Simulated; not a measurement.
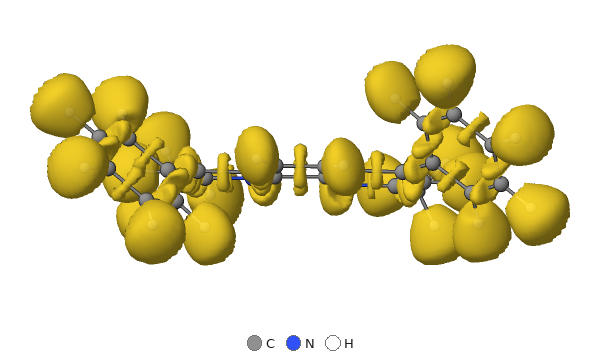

Figure. C₂₆H₂₀N₂ (BCP) (charge +1, doublet). Isosurface of the ELF at 0.85 (yellow), seen from one side. Only the valence region is drawn (cores and ρ < 0.01 e/Å³ removed).

Geometry: PBE-D4/def2-SVP.

Computed with an electronic-structure code, UKS PBE0-D4/def2-TZVP.

```csv
atom,x (Å),y (Å),z (Å)
C,-3.4182,-3.9245,-0.6383
C,-2.7370,-2.5900,-0.5588
C,-3.4693,-1.3803,-0.6997
C,-2.8579,-0.1439,-0.4674
C,-3.6682,1.0882,-0.4736
C,-4.6183,1.3038,-1.5027
C,-5.4036,2.4604,-1.5109
C,-5.2758,3.4083,-0.4793
C,-4.3535,3.1961,0.5598
C,-3.5523,2.0494,0.5642
C,-1.4397,-0.1433,-0.2004
C,-0.6449,1.0337,-0.1137
C,0.7257,0.9767,0.1280
C,1.4240,-0.2613,0.1917
C,2.8371,-0.3802,0.4597
C,3.7427,0.7833,0.4928
C,4.7025,0.9019,1.5285
C,5.5771,1.9920,1.5627
C,5.5291,2.9679,0.5507
C,4.5972,2.8509,-0.4949
C,3.7079,1.7715,-0.5253
C,3.3477,-1.6656,0.6674
C,2.5219,-2.8102,0.5014
C,3.0951,-4.1958,0.5533
N,1.2114,-2.6834,0.2718
C,0.6606,-1.4727,0.0978
C,-0.7751,-1.4132,-0.1317
N,-1.4205,-2.5725,-0.3289
H,-3.7465,-4.1214,-1.6814
H,-4.3268,-3.9506,-0.0045
H,-2.7244,-4.7275,-0.3329
H,-4.5511,-1.4294,-0.8933
H,-4.7082,0.5727,-2.3199
H,-6.1219,2.6275,-2.3268
H,-5.9023,4.3128,-0.4829
H,-4.2693,3.9250,1.3793
H,-2.8650,1.8657,1.4032
H,-1.1247,2.0118,-0.2655
H,1.2817,1.9104,0.2986
H,4.7308,0.1494,2.3307
H,6.3026,2.0852,2.3839
H,6.2251,3.8198,0.5747
H,4.5746,3.6007,-1.2995
H,3.0119,1.6599,-1.3699
H,4.4217,-1.8044,0.8609
H,3.9942,-4.2830,-0.0886
H,3.4143,-4.4362,1.5901
H,2.3376,-4.9357,0.2398
```

### Where are the electrons localised?

The surface consists of 28 regions between bonded C–C atoms (shared pairs), four regions between bonded C–N atoms (shared pairs), 20 regions around hydrogen nuclei and two lobes on N, pointing away from the bonds (non-bonding electrons).

Values along some short contacts:
C–N (1.34 Å): the ELF peaks at about 0.90 between the atoms, as expected for a covalent bond. C–C (1.39 Å): the ELF peaks at about 0.95 between the atoms (localised, covalent bonding).

Cost: the PBE0-D4/def2-TZVP single point behind this (48 atoms in its input) took 13 s of wall time on one NVIDIA H100 GPU, with 2 threads of AMD EPYC 7R13. The command was `dft run in.yaml --threads 2 --pin off --events-out ev --progress --plain --max-ram 20480MiB --backend cuda --devices 0, --max-vram 18GiB`. The host and GPU were shared, so the time is rough. The program was a development build.
